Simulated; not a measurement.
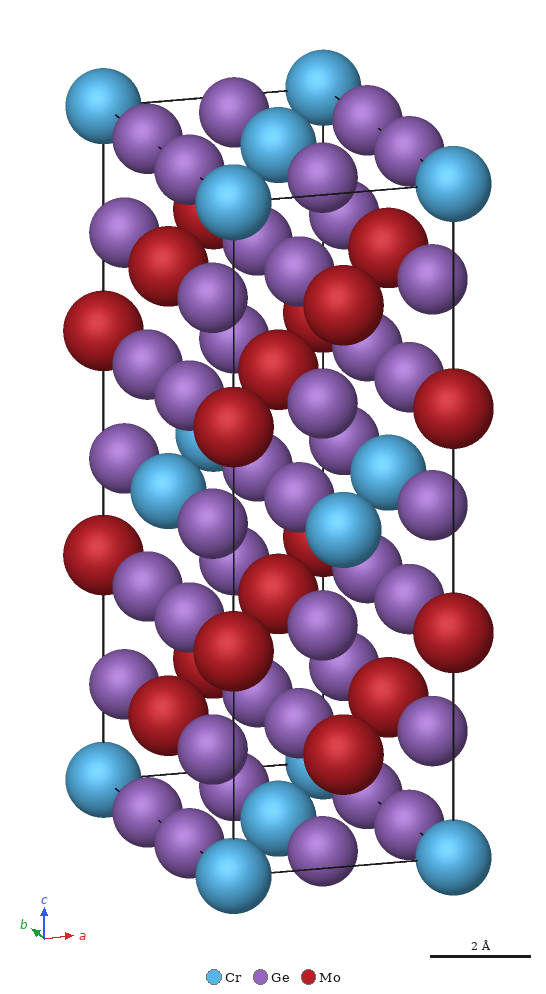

Spheres-only drawing of the structure, looking slightly off an axis. The edges of the conventional unit cell are marked.

CrGe6Mo2, space group Fmmm (No. 69), a = 4.678 Å, b = 8.224 Å, c = 14.022 Å, α = 90.00°, β = 90.00°, γ = 90.00°. The model was built from a structure type filled with these elements by a generator (whether the compound takes this form wasn't checked). Earlier steps of the study may have refined or changed the cell and positions. It was run through an electronic-structure code as a DFT input.

This one geometry was computed with an electronic-structure code (DFT, plane waves, PAW) at three levels of theory: r2SCAN, PBEsol and PBE.

> Which level gives the highest pressure at this volume, and what does that say about its equilibrium volume?

Highest: PBE (0.0 GPa), which points to the largest equilibrium volume. Lowest, with the smallest volume: PBEsol (-6.0 GPa). Levels within 0.5 GPa of each other can't be told apart.

> How does the band gap change with the level of theory?

All levels give a metal.

> Collect the results in a table.

| level | cutoff (eV) | k-mesh of the run's cell | gap (eV) | pressure (GPa) |
| --- | --- | --- | --- | --- |
| r2SCAN | 500 | 10×10×10 | metal | -4.0 |
| PBEsol | 420 | 10×10×10 | metal | -6.0 |
| PBE | 420 | 10×10×10 | metal | 0.0 |

Gaps are taken on the k-mesh, the band path or extra points of each run.

Wall-clock times with 9 atoms in the input: PBEsol single point, 1.8 min; PBE single point, 2 min; r2SCAN single point, 3.1 min. They ran on 4 threads of Intel Xeon at 2.7 GHz. Launch command: `dft run input.yaml --threads 4 --pin off --max-ram 8192MiB --backend cpu --events-out ev --progress --plain --runs-dir out`. This isn't a like-for-like benchmark. The hosts were shared, and the program was a development build.
